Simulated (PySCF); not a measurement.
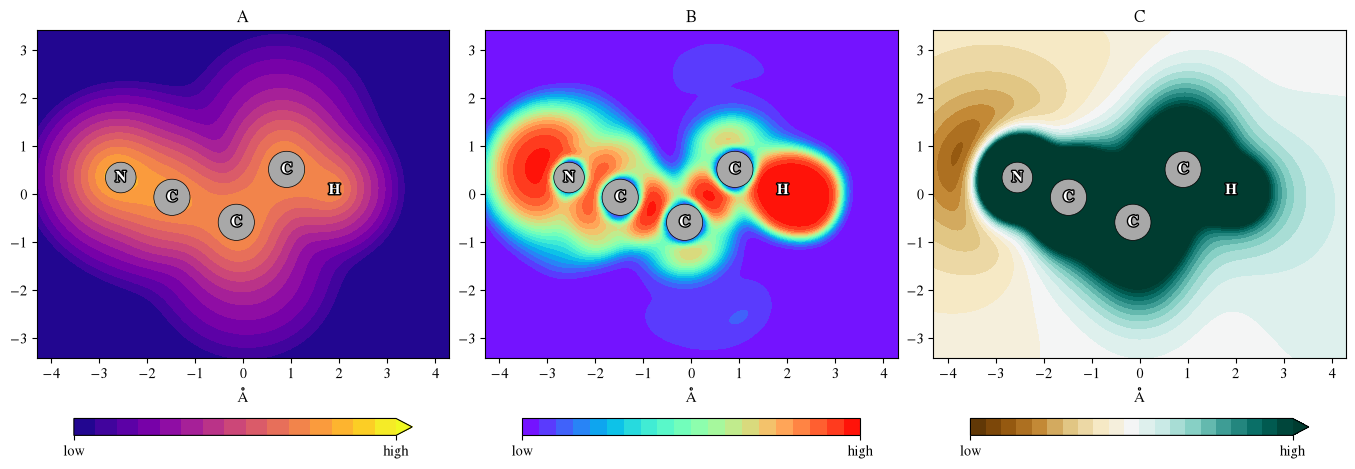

C4H7NS2Si: 3 fields on the plane of atoms C4, C5 and C6, with unlabelled colour scales. Grey discs cover the atomic cores.

Geometry: GFN2-xTB.

The calculation used PBE0/pcSseg-1, SCF density, gas phase, non-relativistic (PySCF 2.14.0).

Question: Which field does each panel show? The fields are: electron density, electron localisation function and electrostatic potential.

Answer: Panel A: electron density. Panel B: electron localisation function. Panel C: electrostatic potential (strongly positive close to the atoms, with negative regions outside electron-rich atoms). From the grid: C–N (1.14 Å): ρ is about 3.6 e/Å³ halfway; the ELF peaks at about 0.85 between the atoms (a multiple bond). C–C (1.44 Å): the density is about 1.9 e/Å³ at the midpoint; the ELF peaks at about 0.95 between the atoms; localised, covalent bonding.

Cost: the PBE0/pcSseg-1 NMR shielding run behind this (15 atoms in its input) took 1.8 min on one thread of Intel Xeon at 2.5 GHz, with a peak memory of 0.9 GiB. The host was shared with other jobs, which can slow a run.
